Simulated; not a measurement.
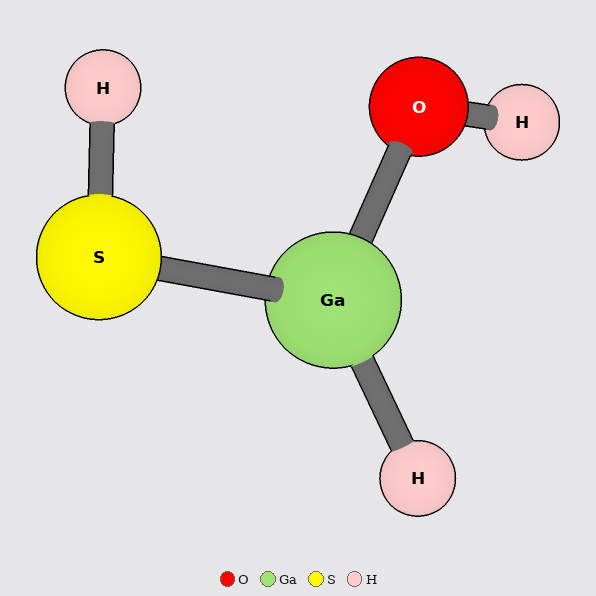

The picture shows a molecular structure as a ball-and-stick model. Every bond is drawn as one stick, whatever its order.

Give the formula.

Answer. GaH₃OS, 6 atoms: 1 gallium, 3 hydrogen, 1 oxygen and 1 sulfur.

How many bonds of each kind are drawn?

Answer. 1 Ga–O, 1 Ga–S, 1 O–H, 1 Ga–H, 1 S–H. Sticks follow a distance rule.

How many atoms are distinct by symmetry?

Answer. 6: 1 O, 1 Ga, 1 S, 1 H, 1 H, 1 H.

Which point group does it belong to?

Answer. Cs.

More results for the same structure follow; atom numbers are the same in all pictures, views and colours differ. The geometry was computed by an optimisation with PBE0-D4/def2-TZVP. No frequency run is at hand to confirm it as a minimum.

**Dipole moment**

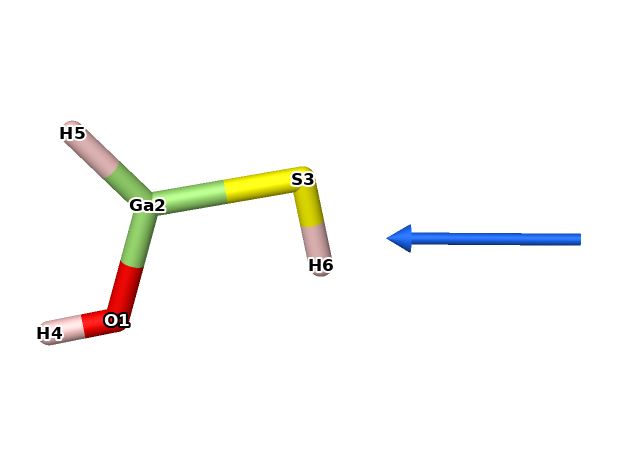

The arrow beside the molecule shows the direction of the dipole moment, from the negative to the positive end (its length means nothing). No frequency run is at hand to confirm it as a minimum. Level of theory: RKS PBE0-D4/def2-TZVP.

Estimate the dipole moment.

Answer. 1.82 D; it points from the side of H6 to the side of H4 (the outermost atoms at the two ends).

**Charges**

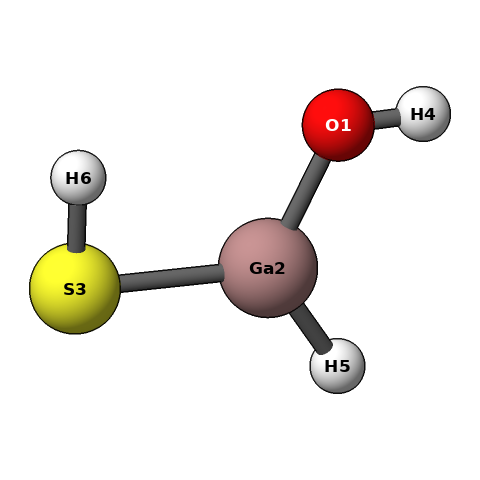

The questions are on Mulliken charges. No frequency run is at hand to confirm it as a minimum. Level of theory: RKS PBE0-D4/def2-TZVP.

Which atom carries the highest charge (most positive or least negative)?

Answer. Ga2 (0.46 e).

And the lowest?

Answer. O1 (−0.55 e).

List the Mulliken charges.

```tsv
atom	value (e)
O1	−0.55
Ga2	0.46
S3	−0.35
H4	0.31
H5	−0.06
H6	0.18
```

**Electronic properties**

No frequency run is at hand to confirm it as a minimum. Level of theory: RKS PBE0-D4/def2-TZVPP.

Give the HOMO energy (Kohn–Sham orbital) at this level.

Answer. −7.66 eV.

Estimate the HOMO–LUMO gap.

Answer. 6.79 eV.

Mulliken values depend strongly on the basis set and can even reverse the polarity of a bond.

Wall time of the runs with 6 atoms in the input: PBE0-D4/def2-TZVPP, 2.2 s; PBE0-D4/def2-TZVP, 17 s. They ran on 2 threads of Intel Xeon Platinum 8259CL. Launch command: `dft run in.yaml --threads 2 --pin off --events-out ev --progress --plain --max-ram 4352MiB`. Each time covers all that its run computed. The hosts were shared, so the times are rough. The program was a development build.
